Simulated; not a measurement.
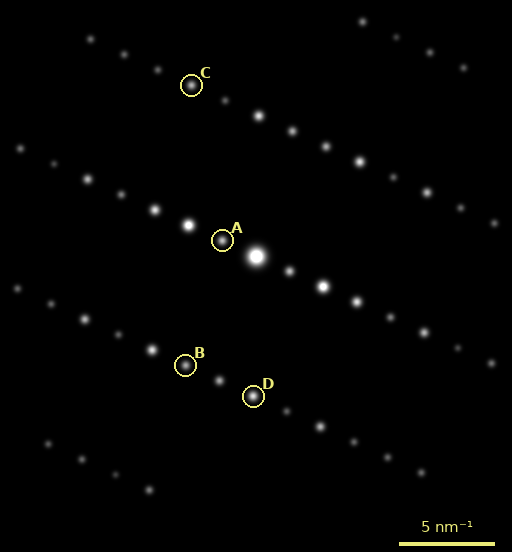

Computed electron diffraction pattern, 80 kV, single scattering only, B = 0.8 Å². The zone axis points towards the electron source and the pattern is seen from the source side.

PrSi2, space group I4/mmm (No. 139), a = 3.296 Å, c = 10.255 Å. Structure: the geometry relaxed with the program, DFT PBEsol, scalar-relativistic, plane waves, PAW; the starting structure was generated, so it need not be a known form of this composition.

Spot A is indexed 0 0 -2 and spot B -1 2 -1.

What are the indices of the remaining marked spots?

Answer. C = 4A − B = 1 -2 -7 (d = 1.039 Å). D = −2A + B = -1 2 3 (d = 1.354 Å).

Give [uvw].

Answer. The cross product of A and B is parallel to [210]; every spot obeys hu + kv + lw = 0.

What are the spacings of A and B and the angle between them?

Answer. d(A) = 5.128 Å, d(B) = 1.459 Å, and the angle is 81.8°.

Run time: the PBEsol cell relaxation behind this (3 atoms in its input) took 81 s on 4 threads of Arm Neoverse N1. The host was shared, so the time is rough. The program was a development build.
